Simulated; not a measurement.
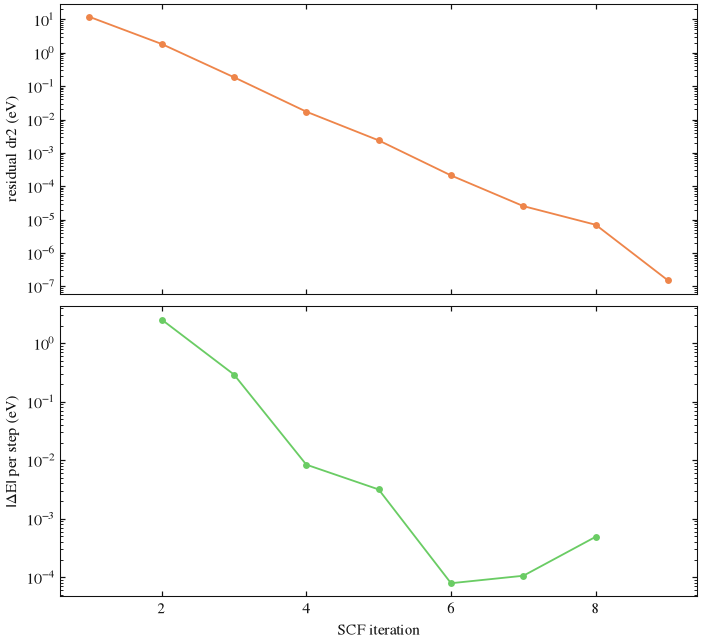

The plot shows the SCF iterations of a calculation: density residual dr2, step-to-step change of the Harris–Foulkes energy. Energy differences below 3 × 10⁻⁶ eV aren't drawn.

ScGa5N6 (12 atoms in the cell), run with an electronic-structure code.

```
crystal:
  lattice:
    - [3.0452421765, 0.0, 0.0]
    - [0.0, 4.3633271098, 0.0]
    - [0.0, 0.0, 9.0887553975]
  atoms:
    - { symbol: Sc, position: [0.0, 0.0, 0.5] }
    - { symbol: Ga, position: [0.0, 0.0, 0.1654462517] }
    - { symbol: Ga, position: [0.5, 0.5, 0.3298647522] }
    - { symbol: Ga, position: [0.5, 0.5, 0.6701352478] }
    - { symbol: Ga, position: [0.0, 0.0, 0.8345537483] }
    - { symbol: Ga, position: [0.5, 0.5, 0.0] }
    - { symbol: "N", position: [0.0, 0.5, 0.1663195191] }
    - { symbol: "N", position: [0.5, 0.0, 0.3244677206] }
    - { symbol: "N", position: [0.0, 0.5, 0.5] }
    - { symbol: "N", position: [0.5, 0.0, 0.6755322794] }
    - { symbol: "N", position: [0.0, 0.5, 0.8336804809] }
    - { symbol: "N", position: [0.5, 0.0, 0.0] }
kpoints:
  mp_grid: { grid: [12, 8, 4] }
hamiltonian:
  xc: pbe
  pseudopotentials: { kind: paw, source: dft }
scf:
  occupations: { method: gaussian, width: 0.1 }
output:
  forces: true
  eigenvalues: true
  stress: true
```

Command:
```bash
dft run input.yaml --threads 1 --pin off --max-ram 2560MiB --backend cpu --events-out ev --progress --plain --runs-dir out
```

**Did the calculation converge?**

It was still iterating, at step 9, when the time limit ended it. The residual is still falling at the last step (down to 1.5 × 10⁻⁷). From the first spectrum the program read the system as an insulator and chose the Resta preconditioner.

Cost: the run behind this (12 atoms in its input) was stopped at its time limit after 6.8 min of wall time on one thread of Intel Xeon at 2.5 GHz (Skylake/Cascade Lake), with a peak memory of 2.3 GiB. The host was shared with other jobs. The program was a development build.
